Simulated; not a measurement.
# PtF2: what a guessed cell relaxes into

Aim: relax a trial structure of PtF2 and see where it ends.

Method: DFT PBE, scalar-relativistic, plane waves, PAW.

## Step 1: The starting structure

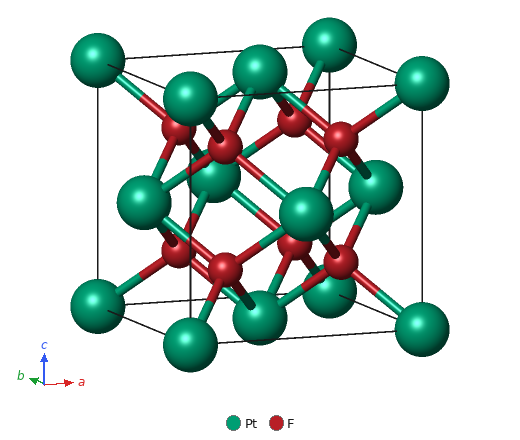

Start, viewed slightly off an axis; platinum teal, fluorine red. Atoms on the faces are drawn again on the opposite ones. The cell drawn here is the conventional one.

Coordinates:

```xyz
3
Lattice="0.0000 2.6060 2.6060 2.6060 0.0000 2.6060 2.6060 2.6060 0.0000" Properties=species:S:1:pos:R:3 pbc="T T T"
Pt    0.0000    0.0000    0.0000
F     1.3030    1.3030    1.3030
F     3.9090    3.9090    3.9090
```

A structure generator made this guess: species swapped into a database cell of SmH2 (Fm-3m, No. 225), with Pt on the Sm sites and F on the H sites. Its size is a rough estimate.

## Step 2: A first look at the guess

input.yaml

```yaml
crystal:
  lattice:
    - [0.0, 2.60602019, 2.60602019]
    - [2.60602019, 0.0, 2.60602019]
    - [2.60602019, 2.60602019, 0.0]
  atoms:
    - { symbol: Pt, position: [0.0, 0.0, 0.0] }
    - { symbol: F, position: [0.25, 0.25, 0.25] }
    - { symbol: F, position: [0.75, 0.75, 0.75] }
basis:
  ecutwfc: 420
kpoints:
  mp_grid: { grid: [6, 6, 6] }
hamiltonian:
  xc: pbe
scf:
  occupations: { method: gaussian, width: 0.1 }
  lower_state_search: "off"
output:
  forces: true
  stress: true
  eigenvalues: true
```

Started as:

```console
> dft run input.yaml --threads 1 --pin off --max-ram 2560MiB --backend cpu --events-out ev --progress --plain --runs-dir out
```

The program printed (excerpt; [...] marks lines left out):

```text
Warning: RAYON_NUM_THREADS=1 ignored (pool sized by the plan → 1); use --threads N
[...]
Pseudopotentials: kind: paw
Pseudopotential: Pt, paw, valence charge 18, recommended cutoff 420 eV (normal), Pt.paw
Pseudopotential: F, paw, valence charge 7, recommended cutoff 420 eV (normal), F.paw
Functional definition: PBE
[...]
Crystal: 3 atoms, lattice volume = 35.397 Å³
Basis set: ecut = 420 eV, 701 PW (Γ), exchange–correlation on 50×50×50 points (8 copies of the dense FFT grid, shifted against one another)
Bands: 20, of which v1, the nominal top of the filled ones, is band 16 counted from 1 (15 counted from 0)
Symmetry: 48 space group operations
Space group: Fm-3m (ITA 225), of the structure as read, at distance tolerance 3.3e-5 Å
[...]
E sigma→0 (E₀):  -14134.877708 eV
Entropy (-TS):   -0.025721 eV (-8.574 meV/atom)
Fermi energy:    12.286882 eV
[...]
--- Forces (eV/Å), atoms counted from 1 ---
  atom   1  Pt    -0.00000000    -0.00000000     0.00000000
  atom   2  F      0.00000000    -0.00000000    -0.00000000
  atom   3  F     -0.00000000     0.00000000     0.00000000
[...]
--- Stress (GPa, compression-positive) ---
       20.627391      -0.000000       0.000000
       -0.000000      20.627391       0.000000
        0.000000       0.000000      20.627391
  P = ⅓ Tr σ = 20.6274 GPa (206.274 kbar)
--- Band table (eV; the first three rows and the last of 16) ---
  k-point 0: bands = ["-85.5115", "-39.8122", "-39.8122", "-39.8122", "-12.9921", "-11.6429", "4.1693", "4.1693", "4.1693", "7.1890", "7.1890", "7.1890", "10.1223", "10.1223", "12.4054", "13.0400", "13.0400", "13.0400", "23.4311", "23.4311"]
[...]
```

Run time: 1 s. Hardware: 1 thread of Arm Neoverse V1, shared host; peak memory 0.27 GiB.

The probe gives pressure 20.6 GPa, largest force 0.00 eV/Å, gap on this mesh none (metal). A cheap, loose relaxation comes first.

## Step 3: Spin check on a coarse mesh

Edit input.yaml of step 2 so:

```diff
@@ -6,3 +6,3 @@
   atoms:
-    - { symbol: Pt, position: [0.0, 0.0, 0.0] }
+    - { symbol: Pt, position: [0.0, 0.0, 0.0], spin: 1.0 }
     - { symbol: F, position: [0.25, 0.25, 0.25] }
@@ -22 +22,4 @@
   eigenvalues: true
+  populations: true
+magnetization:
+  spin_polarized: true
```

Started as:

```console
> dft run input.yaml --threads 1 --pin off --max-ram 2560MiB --backend cpu --events-out ev --progress --plain --runs-dir out
```

The program printed (excerpt; [...] marks lines left out):

```text
[...]
SCF converged after 16 iterations
Magnetization: 1.8637 μB (16.9318 up, 15.0682 down)
Absolute magnetization: 1.8736 μB (∫|ρ↑−ρ↓|, with the PAW one-centre terms)
Spin contamination: 0.0015 ħ² per cell (⟨S²⟩ above its minimum at these occupations)
Per-site moments (μB) at R_I (Å): [(1.2211665701094612, 0.9309628710174993), (0.2209852429436951, 0.9309628710174993), (0.22098524294369512, 0.9309628710174993)]
[...]
       23.510181       0.000000       0.000000
        0.000000      23.510181       0.000000
       -0.000000       0.000000      23.510181
  P = ⅓ Tr σ = 23.5102 GPa (235.102 kbar)
--- Band table (eV; the first three rows and the last of 32) ---
[... band rows left out ...]
[...]
--- Löwdin populations: 3 sites ---
  site symbol       q [e]    m [muB]
     0     Pt     16.9143     1.3942
     1      F      7.4912     0.2299
     2      F      7.4912     0.2299
  spilling = 0.003226 (of n_electrons = 32.000000)
```

Wall time 3.2 s (1 thread of Arm Neoverse V1, shared host); peak memory 0.28 GiB.

By site:

```
atom  moment in the atom's sphere (μB)  Löwdin electrons
 Pt1                              1.22             16.91
  F2                              0.22              7.49
  F3                              0.22              7.49
```

The same cell is solved with trial moments on Pt. The largest site moment that stays is 1.22 μB and the cell's total 1.86 μB. The workflow keeps spin only above 0.25 μB on a site, so spin is kept from here on.

(Part 1 of 3 ends here.)
